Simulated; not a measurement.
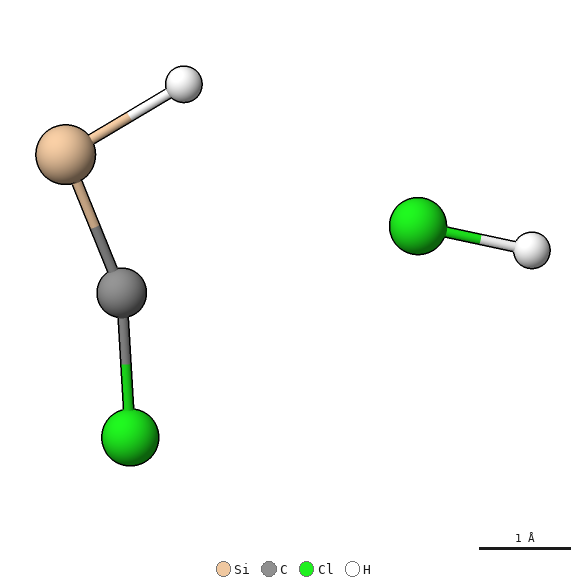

The picture comes from a calculation with the program.

The picture shows a molecular structure as a ball-and-stick model.

Q: Which formula does it have?

A: CH2Cl2Si, 6 atoms: 1 carbon, 2 hydrogen, 2 chlorine and 1 silicon. Judged by distances it falls into 2 fragments: CHClSi, HCl.

Q: How many atoms are distinct by symmetry?

A: 6: 1 Si, 1 C, 1 Cl, 1 Cl, 1 H, 1 H.

Time and hardware: the run behind this (6 atoms in its input) took 20 s (wall time) on 2 threads of Arm Neoverse V2. The host was shared, so the time is rough. The program was a development build.
